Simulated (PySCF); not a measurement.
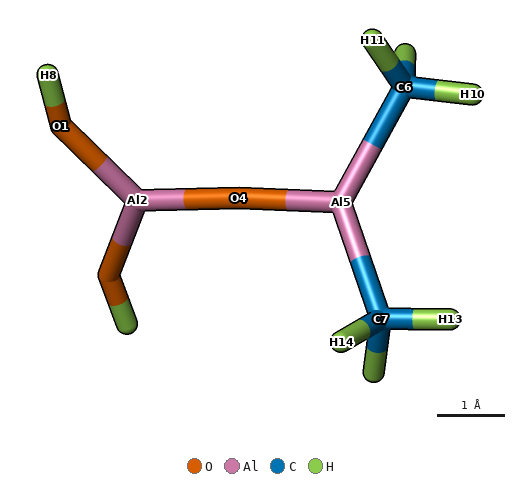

Figure 1. The structure as given in the input (stick view, seen at a tilt; atoms are numbered from 1 in the order of the input). Sticks mark near contacts.

Geometry relaxation, with input and output: C$_{2}$H$_{8}$Al$_{2}$O$_{3}$

C$_{2}$H$_{8}$Al$_{2}$O$_{3}$, SMILES [CH3][Al]([CH3])[O][Al]([OH])[OH], computed with PBE0-D3(BJ)/def2-SVP geometry optimisation, gas phase (PySCF 2.14.0).

### The input
```
{"job": {"xc": "PBE0", "basis": "def2-SVP", "d3": "d3bj", "grid": 2, "kind": "geom", "shake": 0.01}, "charge": 0, "multiplicity": 1}
O      0.266742     2.491043     2.591706
Al    -0.686340     1.898648     1.364686
O     -2.143434     2.667012     1.110726
O     -0.159754     0.587330     0.427126
Al     0.263933    -0.730499    -0.529009
C      2.103018    -0.638871    -1.288150
C     -1.087782    -2.167247    -0.728712
H      1.086111     2.443956     3.039648
H     -2.913134     2.667454     0.615313
H      2.280739    -1.449673    -1.992815
H      2.865866    -0.731355    -0.502117
H      2.297876     0.305444    -1.792794
H     -0.819784    -2.902250    -1.472409
H     -1.296000    -2.690652     0.218728
H     -2.068981    -1.775711    -1.047256
```

The first line tells a small driver script what to run in PySCF; the rest is the geometry in Å.

Launch command:
```bash
OMP_NUM_THREADS=1 python <driver script> task.json out
```

### The program's output
```
step   0  E = -790.84497470  max force = 0.036798
step   1  E = -790.85156279  max force = 0.003247
step   2  E = -790.85211362  max force = 0.003852
step   3  E = -790.85258332  max force = 0.003334
step   4  E = -790.85297525  max force = 0.001931
step   5  E = -790.85303342  max force = 0.001282
step   6  E = -790.85305916  max force = 0.000443
step   7  E = -790.85307136  max force = 0.000557
step   8  E = -790.85307096  max force = 0.004010
step   9  E = -790.85313366  max force = 0.001915
step  10  E = -790.85315985  max force = 0.001276
step  11  E = -790.85320252  max force = 0.000483
step  12  E = -790.85320810  max force = 0.000384
optimisation converged
```

### Trajectory as extended XYZ (Å, eV, eV/Å), 13 frames, from step=0 to step=12
```
15
Properties=species:S:1:pos:R:3:forces:R:3 step=0 energy=-21519.98789
O     0.2667    2.4910    2.5917   -0.7974   0.4292  -0.0210
Al   -0.6863    1.8986    1.3647    0.2679  -0.4992  -0.3678
O    -2.1434    2.6670    1.1107    1.7069   0.2936   1.3829
O    -0.1598    0.5873    0.4271   -0.3600   0.5429   0.3700
Al    0.2639   -0.7305   -0.5290    0.3369  -0.4080  -0.3108
C     2.1030   -0.6389   -1.2881   -0.6727  -0.4116   0.4377
C    -1.0878   -2.1673   -0.7287   -0.0796   0.6673   0.2842
H     1.0861    2.4440    3.0396    0.8286  -0.1728   0.3319
H    -2.9131    2.6675    0.6153   -1.8922  -0.1145  -1.3203
H     2.2807   -1.4497   -1.9928    0.1432  -0.2974  -0.3647
H     2.8659   -0.7314   -0.5021    0.0182  -0.0071   0.1868
H     2.2979    0.3054   -1.7928   -0.0133   0.4285  -0.2316
H    -0.8198   -2.9022   -1.4724    0.3022  -0.6451  -0.4518
H    -1.2960   -2.6907    0.2187    0.1690  -0.0335   0.0611
H    -2.0690   -1.7757   -1.0473    0.0425   0.2278   0.0134
15
Properties=species:S:1:pos:R:3:forces:R:3 step=1 energy=-21520.16716
O     0.2206    2.5851    2.6895    0.0230   0.1321   0.1586
Al   -0.6884    1.9520    1.4206    0.0312  -0.0840  -0.0765
O    -2.1517    2.7526    1.2004   -0.1090   0.1670   0.0862
O    -0.1836    0.6513    0.4657    0.0717  -0.0831  -0.0891
Al    0.2650   -0.6777   -0.5093   -0.0288  -0.1054  -0.0149
C     2.0372   -0.7339   -1.3325    0.0531   0.1647   0.0341
C    -1.0232   -2.1290   -0.7470   -0.0867   0.0089  -0.0203
H     1.0898    2.4034    3.0380   -0.0010  -0.1022  -0.0973
H    -2.9050    2.6575    0.6249    0.0560  -0.1196  -0.0749
H     2.1681   -1.5651   -2.0429   -0.0704  -0.0133   0.0041
H     2.8186   -0.8436   -0.5599    0.0075   0.0230  -0.0004
H     2.2623    0.2055   -1.8681    0.0197  -0.0354   0.0250
H    -0.7122   -2.8747   -1.4963    0.0664   0.0194   0.0274
H    -1.2046   -2.6678    0.1985    0.0172  -0.0083   0.0283
H    -2.0044   -1.7411   -1.0662   -0.0499   0.0364   0.0098
15
Properties=species:S:1:pos:R:3:forces:R:3 step=2 energy=-21520.18215
O     0.2604    2.5615    2.6749   -0.0721   0.1687   0.1294
Al   -0.6768    1.9538    1.4117    0.0499  -0.1437  -0.1030
O    -2.1395    2.7539    1.1741   -0.0582   0.1981   0.1438
O    -0.1886    0.6442    0.4606   -0.0325  -0.0332  -0.0110
Al    0.2435   -0.6907   -0.5069    0.0527  -0.0169  -0.0153
C     2.0259   -0.6920   -1.3061    0.0286   0.0221  -0.0060
C    -1.0426   -2.1431   -0.7430   -0.0789   0.0211   0.0034
H     1.1303    2.3367    2.9943    0.0310  -0.0979  -0.0759
H    -2.8747    2.6296    0.5806    0.0401  -0.1099  -0.0755
H     2.1733   -1.5162   -2.0213    0.0040  -0.0081  -0.0104
H     2.8020   -0.7910   -0.5266   -0.0109  -0.0030  -0.0022
H     2.2390    0.2547   -1.8314   -0.0123  -0.0081   0.0051
H    -0.7187   -2.8865   -1.4886    0.0223   0.0044   0.0067
H    -1.2179   -2.6816    0.2047    0.0182   0.0058   0.0024
H    -2.0272   -1.7588   -1.0616    0.0181   0.0005   0.0086
15
Properties=species:S:1:pos:R:3:forces:R:3 step=3 energy=-21520.19493
O     0.2608    2.5451    2.6823   -0.0709   0.1449   0.1073
Al   -0.6777    1.9506    1.4104    0.0601  -0.1620  -0.1080
O    -2.1373    2.7608    1.1675   -0.0559   0.1714   0.1182
O    -0.1918    0.6408    0.4571   -0.0733   0.0632   0.0618
Al    0.2408   -0.6926   -0.5084    0.0736   0.0146  -0.0268
C     2.0254   -0.6701   -1.3035   -0.0127  -0.0680  -0.0161
C    -1.0515   -2.1392   -0.7329   -0.0200   0.0065   0.0154
H     1.1286    2.2704    2.9681    0.0560  -0.0783  -0.0406
H    -2.8408    2.5976    0.5446    0.0126  -0.0834  -0.0699
H     2.1765   -1.4920   -2.0215    0.0351   0.0101  -0.0022
H     2.8009   -0.7647   -0.5232   -0.0073  -0.0156  -0.0007
H     2.2300    0.2792   -1.8248   -0.0187   0.0215  -0.0144
H    -0.7216   -2.8839   -1.4741   -0.0264  -0.0131  -0.0116
H    -1.2157   -2.6727    0.2200    0.0067   0.0099  -0.0118
H    -2.0381   -1.7549   -1.0463    0.0410  -0.0218  -0.0006
15
Properties=species:S:1:pos:R:3:forces:R:3 step=4 energy=-21520.20559
O     0.2423    2.5186    2.7160   -0.0276   0.0277   0.0226
Al   -0.6896    1.9485    1.4193    0.0393  -0.0747  -0.0375
O    -2.1456    2.7765    1.1637   -0.0146   0.0466   0.0248
O    -0.1984    0.6464    0.4576   -0.0478   0.0976   0.0660
Al    0.2477   -0.6817   -0.5113    0.0124   0.0252  -0.0131
C     2.0284   -0.6475   -1.3155   -0.0471  -0.0897  -0.0094
C    -1.0538   -2.1239   -0.7133    0.0993  -0.0130   0.0125
H     1.0991    2.1584    2.9413    0.0434  -0.0125   0.0185
H    -2.7798    2.5447    0.4866   -0.0280  -0.0105  -0.0297
H     2.1797   -1.4679   -2.0355    0.0354   0.0191   0.0043
H     2.8075   -0.7386   -0.5391    0.0046  -0.0106  -0.0003
H     2.2208    0.3038   -1.8369   -0.0080   0.0289  -0.0165
H    -0.7279   -2.8754   -1.4495   -0.0601  -0.0197  -0.0184
H    -1.1994   -2.6467    0.2483   -0.0139   0.0047  -0.0108
H    -2.0425   -1.7407   -1.0163    0.0126  -0.0192  -0.0130
15
Properties=species:S:1:pos:R:3:forces:R:3 step=5 energy=-21520.20718
O     0.2339    2.5165    2.7264   -0.0106   0.0033   0.0100
Al   -0.6926    1.9493    1.4234    0.0210  -0.0316  -0.0119
O    -2.1467    2.7822    1.1653   -0.0068   0.0234   0.0085
O    -0.2000    0.6502    0.4595   -0.0177   0.0358   0.0165
Al    0.2498   -0.6775   -0.5120   -0.0090   0.0145   0.0025
C     2.0275   -0.6504   -1.3217   -0.0238  -0.0361  -0.0057
C    -1.0461   -2.1256   -0.7139    0.0659  -0.0087   0.0038
H     1.0904    2.1570    2.9569    0.0102  -0.0019   0.0070
H    -2.7798    2.5551    0.4849   -0.0060  -0.0057  -0.0092
H     2.1796   -1.4709   -2.0410    0.0143   0.0087   0.0005
H     2.8089   -0.7410   -0.5473    0.0036  -0.0014  -0.0004
H     2.2189    0.3009   -1.8452   -0.0009   0.0114  -0.0049
H    -0.7273   -2.8788   -1.4516   -0.0285  -0.0073  -0.0071
H    -1.1925   -2.6480    0.2476   -0.0097   0.0009  -0.0038
H    -2.0356   -1.7444   -1.0160   -0.0020  -0.0053  -0.0061
15
Properties=species:S:1:pos:R:3:forces:R:3 step=6 energy=-21520.20788
O     0.2217    2.5048    2.7435    0.0029  -0.0228  -0.0059
Al   -0.6954    1.9485    1.4279    0.0016   0.0140   0.0163
O    -2.1419    2.7954    1.1645    0.0034  -0.0030  -0.0117
O    -0.2037    0.6527    0.4600   -0.0009  -0.0131  -0.0192
Al    0.2495   -0.6741   -0.5138   -0.0095   0.0035   0.0112
C     2.0238   -0.6463   -1.3297    0.0002   0.0100  -0.0052
C    -1.0360   -2.1317   -0.7135    0.0095  -0.0036   0.0004
H     1.0744    2.1391    2.9798   -0.0084   0.0066   0.0033
H    -2.7688    2.5747    0.4756    0.0040   0.0016   0.0056
H     2.1795   -1.4659   -2.0489   -0.0031  -0.0008  -0.0020
H     2.8083   -0.7332   -0.5578    0.0005   0.0040   0.0001
H     2.2102    0.3058   -1.8546    0.0033  -0.0026   0.0036
H    -0.7238   -2.8861   -1.4530    0.0049   0.0035   0.0013
H    -1.1809   -2.6539    0.2483   -0.0026  -0.0016   0.0004
H    -2.0283   -1.7552   -1.0131   -0.0058   0.0042   0.0017
15
Properties=species:S:1:pos:R:3:forces:R:3 step=7 energy=-21520.20821
O     0.2116    2.4878    2.7586    0.0023  -0.0274  -0.0105
Al   -0.6976    1.9469    1.4310   -0.0053   0.0270   0.0230
O    -2.1352    2.8072    1.1588    0.0109  -0.0095  -0.0152
O    -0.2074    0.6535    0.4596    0.0029  -0.0276  -0.0286
Al    0.2483   -0.6721   -0.5151   -0.0003  -0.0031   0.0100
C     2.0199   -0.6391   -1.3365    0.0085   0.0264  -0.0050
C    -1.0287   -2.1371   -0.7111   -0.0215  -0.0024   0.0024
H     1.0593    2.1146    3.0011   -0.0129   0.0081   0.0016
H    -2.7558    2.5943    0.4617    0.0060   0.0039   0.0097
H     2.1784   -1.4580   -2.0557   -0.0091  -0.0036  -0.0012
H     2.8072   -0.7216   -0.5668   -0.0010   0.0038   0.0009
H     2.2011    0.3136   -1.8624    0.0035  -0.0062   0.0052
H    -0.7182   -2.8911   -1.4516    0.0170   0.0066   0.0031
H    -1.1703   -2.6594    0.2512    0.0024  -0.0019   0.0010
H    -2.0239   -1.7651   -1.0076   -0.0034   0.0060   0.0036
15
Properties=species:S:1:pos:R:3:forces:R:3 step=8 energy=-21520.20820
O     0.1109    2.3310    2.8805    0.0130  -0.0191  -0.0241
Al   -0.7156    1.9315    1.4524   -0.0446   0.0938   0.0541
O    -2.0585    2.9158    1.1083    0.0509  -0.0720  -0.0331
O    -0.2399    0.6564    0.4522    0.0119  -0.0963  -0.0685
Al    0.2379   -0.6595   -0.5265    0.0663  -0.0455  -0.0099
C     1.9851   -0.5713   -1.3939    0.0522   0.1221  -0.0082
C    -0.9689   -2.1844   -0.6859   -0.2062  -0.0004   0.0278
H     0.9058    1.8863    3.1767   -0.0341   0.0160  -0.0090
H    -2.6188    2.7752    0.3439    0.0093   0.0183   0.0325
H     2.1658   -1.3844   -2.1138   -0.0390  -0.0235   0.0030
H     2.7944   -0.6138   -0.6436   -0.0115  -0.0024   0.0047
H     2.1168    0.3862   -1.9280    0.0015  -0.0281   0.0128
H    -0.6642   -2.9332   -1.4335    0.0832   0.0245   0.0064
H    -1.0743   -2.7075    0.2810    0.0347  -0.0021   0.0027
H    -1.9878   -1.8538   -0.9546    0.0123   0.0147   0.0088
15
Properties=species:S:1:pos:R:3:forces:R:3 step=9 energy=-21520.20990
O     0.1573    2.4005    2.8279   -0.0005  -0.0167  -0.0194
Al   -0.7064    1.9374    1.4423   -0.0157   0.0407   0.0246
O    -2.0919    2.8664    1.1251    0.0267  -0.0233  -0.0197
O    -0.2246    0.6528    0.4557    0.0016  -0.0432  -0.0280
Al    0.2429   -0.6671   -0.5208    0.0327  -0.0220  -0.0044
C     2.0006   -0.5995   -1.3692    0.0244   0.0570  -0.0043
C    -0.9976   -2.1646   -0.6953   -0.0985   0.0008   0.0144
H     0.9759    1.9891    3.1058   -0.0154   0.0055  -0.0023
H    -2.6817    2.6966    0.3902    0.0054   0.0075   0.0154
H     2.1698   -1.4154   -2.0893   -0.0185  -0.0094   0.0027
H     2.8009   -0.6604   -0.6108   -0.0054  -0.0013   0.0028
H     2.1535    0.3563   -1.8992    0.0000  -0.0118   0.0066
H    -0.6868   -2.9135   -1.4405    0.0390   0.0113   0.0046
H    -1.1168   -2.6888    0.2692    0.0165  -0.0014   0.0016
H    -2.0063   -1.8154   -0.9758    0.0078   0.0062   0.0055
15
Properties=species:S:1:pos:R:3:forces:R:3 step=10 energy=-21520.21062
O     0.1525    2.3929    2.8313   -0.0003  -0.0083  -0.0095
Al   -0.7051    1.9367    1.4403   -0.0079   0.0255   0.0112
O    -2.0812    2.8752    1.1141    0.0168  -0.0121  -0.0136
O    -0.2260    0.6499    0.4551   -0.0055  -0.0281  -0.0102
Al    0.2419   -0.6703   -0.5199    0.0271  -0.0144  -0.0081
C     1.9975   -0.5940   -1.3718    0.0159   0.0347  -0.0043
C    -0.9975   -2.1696   -0.6898   -0.0656   0.0013   0.0127
H     0.9654    1.9759    3.1170   -0.0095   0.0024  -0.0019
H    -2.6690    2.7112    0.3765    0.0022   0.0051   0.0091
H     2.1671   -1.4093   -2.0924   -0.0104  -0.0061   0.0016
H     2.7992   -0.6527   -0.6147   -0.0036  -0.0022   0.0017
H     2.1455    0.3625   -1.9015   -0.0015  -0.0074   0.0041
H    -0.6831   -2.9163   -1.4357    0.0247   0.0068   0.0028
H    -1.1112   -2.6946    0.2748    0.0119  -0.0008   0.0013
H    -2.0075   -1.8229   -0.9681    0.0058   0.0035   0.0031
15
Properties=species:S:1:pos:R:3:forces:R:3 step=11 energy=-21520.21178
O     0.1192    2.3513    2.8592   -0.0010   0.0119   0.0104
Al   -0.7038    1.9346    1.4366    0.0048  -0.0058  -0.0164
O    -2.0363    2.9183    1.0715   -0.0047   0.0046   0.0021
O    -0.2338    0.6420    0.4541   -0.0108   0.0026   0.0248
Al    0.2397   -0.6770   -0.5180    0.0078   0.0039  -0.0145
C     1.9837   -0.5718   -1.3907   -0.0030  -0.0107   0.0000
C    -0.9879   -2.1891   -0.6657    0.0071   0.0009   0.0045
H     0.9037    1.9046    3.1763    0.0038  -0.0044  -0.0007
H    -2.6062    2.7798    0.3153   -0.0033   0.0023  -0.0032
H     2.1549   -1.3854   -2.1131    0.0038   0.0014  -0.0006
H     2.7942   -0.6192   -0.6425    0.0014  -0.0028  -0.0019
H     2.1100    0.3866   -1.9216   -0.0023   0.0026  -0.0026
H    -0.6659   -2.9296   -1.4147   -0.0072  -0.0039  -0.0009
H    -1.0781   -2.7153    0.3006    0.0007   0.0007  -0.0003
H    -2.0050   -1.8555   -0.9320    0.0030  -0.0033  -0.0008
15
Properties=species:S:1:pos:R:3:forces:R:3 step=12 energy=-21520.21193
O     0.1121    2.3473    2.8647   -0.0005   0.0089   0.0067
Al   -0.7044    1.9350    1.4367    0.0011  -0.0036  -0.0128
O    -2.0316    2.9242    1.0666   -0.0024   0.0007   0.0008
O    -0.2344    0.6415    0.4552   -0.0043   0.0015   0.0198
Al    0.2406   -0.6767   -0.5178    0.0018   0.0033  -0.0101
C     1.9822   -0.5706   -1.3954   -0.0027  -0.0056   0.0017
C    -0.9848   -2.1910   -0.6616    0.0086   0.0001   0.0016
H     0.8924    1.8965    3.1860    0.0033  -0.0036  -0.0008
H    -2.5981    2.7895    0.3071   -0.0021   0.0024  -0.0021
H     2.1521   -1.3843   -2.1180    0.0015   0.0008  -0.0008
H     2.7950   -0.6172   -0.6496    0.0010  -0.0017  -0.0020
H     2.1061    0.3878   -1.9270   -0.0009   0.0018  -0.0022
H    -0.6641   -2.9314   -1.4112   -0.0058  -0.0031  -0.0002
H    -1.0714   -2.7168    0.3052    0.0002   0.0005   0.0005
H    -2.0032   -1.8592   -0.9254    0.0013  -0.0024   0.0000
```

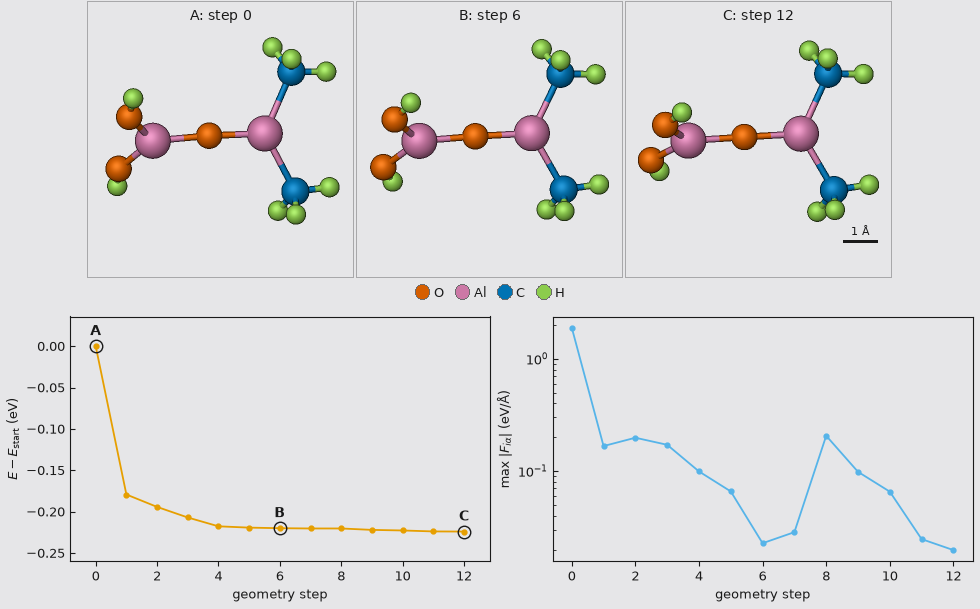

Figure 2. Frames of the relaxation (ball-and-stick view, seen at a tilt) above the curves, on which the letters mark them (steps are counted from 0).

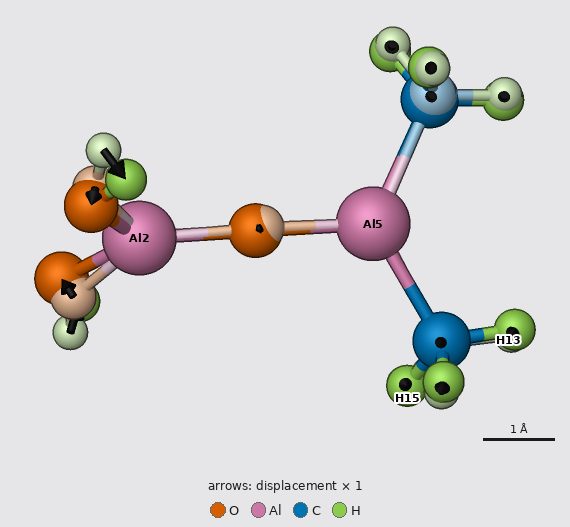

Figure 3. Start (faint) and end (solid) with the displacements as black arrows, at true length (ball-and-stick view, seen at a tilt). The two geometries are laid on each other by the best rigid fit. Over 12 geometry steps the energy falls by 0.224 eV. Largest force component: 1.9 eV/Å at the start, 0.02 eV/Å at the end. H8 moves most after the best rigid fit: 0.54 Å. Largest moves by element: H 0.54 Å, O 0.32 Å, C 0.15 Å, Al 0.07 Å. Distances before and after: O3–H9 0.915 → 0.957 Å, Al5–C6 1.992 → 1.953 Å, O1–Al2 1.663 → 1.696 Å, Al2–O3 1.667 → 1.696 Å. Among the angles that change: Al2–O1–H8 146.9° → 124.1°, Al2–O3–H9 144.9° → 123.7°, C6–Al5–C7 128.6° → 124.6°. (Atoms are counted from 1 in the order of the input.)

### Key numbers

| quantity | value |
| --- | --- |
| outcome | converged |
| total energy | −790.853208 hartree |
| dipole moment | 2.77 D |
| point group | C1 |
| hardware | 1 CPU thread, shared host |
| wall time | 3.9 min |
| peak memory | 0.75 GiB |

Hardware: one thread of Arm Neoverse N1. The machine was shared with other jobs.
